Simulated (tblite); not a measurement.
Polarizability calculation of C$_{2}$H$_{4}$F$_{2}$Ge

C$_{2}$H$_{4}$F$_{2}$Ge, SMILES C=[C](F)[GeH2][F], computed with IPEA1-xTB, R-SCC, GBSA solvent dmso (tblite 0.8.0).

The geometry comes from this level: GFN2-xTB.

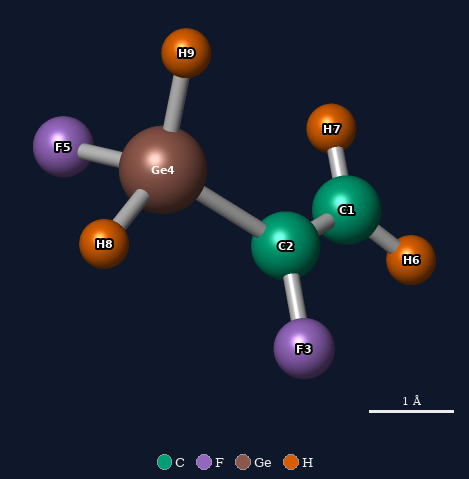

*The input geometry (ball-and-stick view, seen at a tilt; atoms are numbered from 1 in the order of the input). Sticks mark near contacts.*

Bond lengths as drawn: C–C 1.32 Å, C–F 1.36 Å, C–Ge 1.97 Å, C–H 1.08 Å, F–Ge 1.75 Å and Ge–H 1.50 Å.

The input (xtb_job.py):
```python
import json
import numpy as np
from tblite.interface import Calculator
from tblite.library import ffi
from tblite.interface import symbols_to_numbers

geometry = """
C      1.425660     0.799820    -0.060690
C      0.680090    -0.288200    -0.072420
F      1.245090    -1.494590    -0.326310
Ge    -1.257830    -0.450370     0.222470
F     -1.979280     0.517780    -1.042060
H      2.484420     0.776590    -0.261640
H      0.967100     1.752080     0.141100
H     -1.768380    -1.832300    -0.055660
H     -1.796860     0.219200     1.455210
"""
lines = [l.split() for l in geometry.strip().splitlines()]
symbols = [l[0] for l in lines]
numbers = np.array(symbols_to_numbers(symbols))
positions = np.array([l[1:4] for l in lines], float) / 0.5291772

def dipole(field):
    tb = Calculator("IPEA1-xTB", numbers, positions, charge=0, uhf=0)
    tb.set("verbosity", 0)
    tb.set("temperature", 5000 * 3.166811563e-6)
    tb.set("accuracy", 30)
    tb.add("gbsa-solvation", "dmso")
    tb.add("electric-field", ffi.new("double[3]", list(field)))
    return tb.singlepoint()

F = 0.001  # field step, atomic units
sp = dipole([0.0, 0.0, 0.0])
alpha = np.array([(dipole(F * v).get('dipole') - dipole(-F * v).get('dipole')) / (2 * F) for v in np.eye(3)])
print(f"E = {sp.get('energy'):.8f} Eh")
print("polarizability tensor (bohr^3)")
for row in alpha:
    print("".join(f"{v:12.4f}" for v in row))
w = np.linalg.eigvalsh((alpha + alpha.T) / 2)
print("principal values", np.round(w, 3), " isotropic %.3f" % w.mean())
out = {k: np.asarray(sp.get(k)).tolist() for k in ("energy", "gradient", "charges", "dipole", "orbital-energies", "orbital-occupations")}
out.update(symbols=symbols, positions=(positions * 0.529177210903).tolist(), alpha=alpha.tolist())
json.dump(out, open("results.json", "w"))
```

Launched with:
```bash
python xtb_job.py
```

Log:
```
E = -20.09673145 Eh
polarizability tensor (bohr^3)
     58.0731      8.4346     -3.1624
      8.4450     50.9911      2.3873
     -3.1745      2.3789     35.1180
principal values [33.848 46.588 63.747]  isotropic 48.061
```

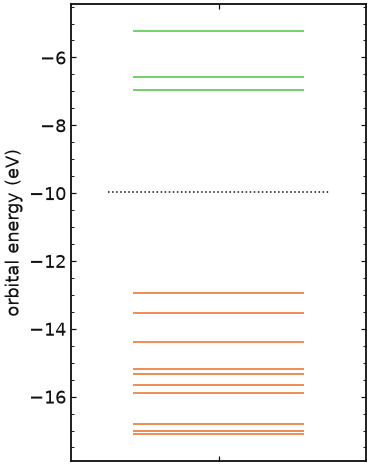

*Orbital energies near the frontier; the dotted line parts filled from empty levels, and levels within 0.02 eV of each other stand side by side.*

Highest filled −12.93 eV, lowest empty −6.97 eV, 5.96 eV apart.

Key numbers:

- outcome: converged
- total energy: −20.096731 hartree
- basis functions: 37
- largest force: 1.443 eV/Å
- HOMO: −12.93 eV
- LUMO: −6.97 eV
- dipole moment: 3.38 D
- hardware: 1 thread of Arm Neoverse V1, 24 GiB of memory available, shared host
- peak memory: 0.11 GiB

Remarks:

Settings chosen away from the usual ones: accuracy; etemp; field; solvent; solvent_model. These settings are looser than, or depart from, a standard set-up, so the numbers are not reference values for this system.

Cost: the tblite run behind this (9 atoms in its input) took 0.18 s of wall time on one thread of Arm Neoverse V1. The machine was shared with other jobs.
